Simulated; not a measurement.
**Molecular dynamics, with input and output: ZrNH3ClOF**

ZrNH3ClOF, SMILES [NH2][Zr]([OH])([F])[Cl], set up with UKS r2SCAN, rpa/def2-SVP.

The geometry comes from this level: PBE0-D4/def2-TZVP.

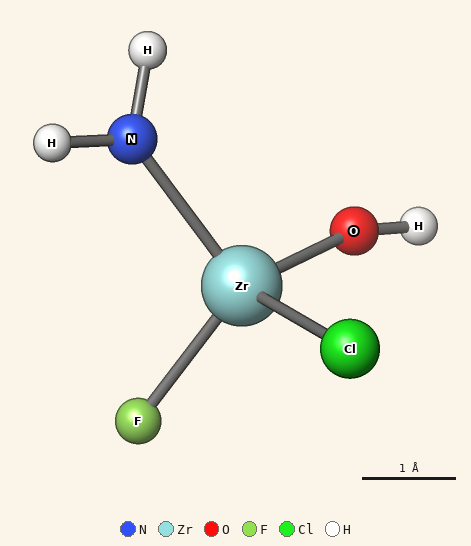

**Figure 1.** The input geometry (ball-and-stick view, seen at a tilt). Sticks mark near contacts. Bond lengths as drawn: Cl–Zr 2.37 Å, F–Zr 1.91 Å, H–N 1.01 Å, H–O 0.95 Å, N–Zr 2.01 Å and O–Zr 1.90 Å.

### Input file
```yaml
crystal:
  periodic: [false, false, false]
  atoms:
    - {symbol: N, position_ang: [1.129789, 0.943435, 0.348871]}
    - {symbol: Zr, position_ang: [-0.279512, -0.222744, -0.493792]}
    - {symbol: O, position_ang: [-1.002992, -1.283505, 0.911529]}
    - {symbol: F, position_ang: [0.534878, -1.234106, -1.892740]}
    - {symbol: Cl, position_ang: [-1.955620, 1.136737, -1.479913]}
    - {symbol: H, position_ang: [1.261564, 1.087172, 1.340546]}
    - {symbol: H, position_ang: [1.819402, 1.483339, -0.157298]}
    - {symbol: H, position_ang: [-1.507518, -1.910319, 1.422797]}
basis:
  gaussian: {orbitals: def2-SVP}
magnetization: {spin_polarized: true, initial_magnetization: 0}
hamiltonian: {xc: {name: r2SCAN}}
correlation: {method: rpa}
md: {timestep: 1 fs, n_steps: 20, ensemble: nvt_langevin, temperature: 1000, initial_velocities: maxwell_boltzmann, friction: 0.01, seed: 577}
```

Machine: 4 threads of Arm Neoverse V2, 23 GiB of memory available, shared host.

Command:
```bash
dft run in.yaml --threads 4 --pin off --events-out ev --progress --plain --max-ram 10444MiB
```

### What the program printed
```
Error: forces are implemented only for Hartree–Fock and Kohn–Sham states of molecules, for MP2, coupled cluster and FCI on these and for active spaces without a correction or with SC-NEVPT2: ask for no forces
```

### Outcome

- outcome: refused by the program

### What went wrong

The program refused the input: “forces are implemented only for Hartree–Fock and Kohn–Sham states of molecules, for MP2, coupled cluster and FCI on these and for active spaces without a correction or with SC-NEVPT2: ask for no forces”

Time and hardware: the run behind this (8 atoms in its input) lasted 0.05 s of wall time on 4 threads of Arm Neoverse V2. The machine was shared with other jobs. The program was a development build.
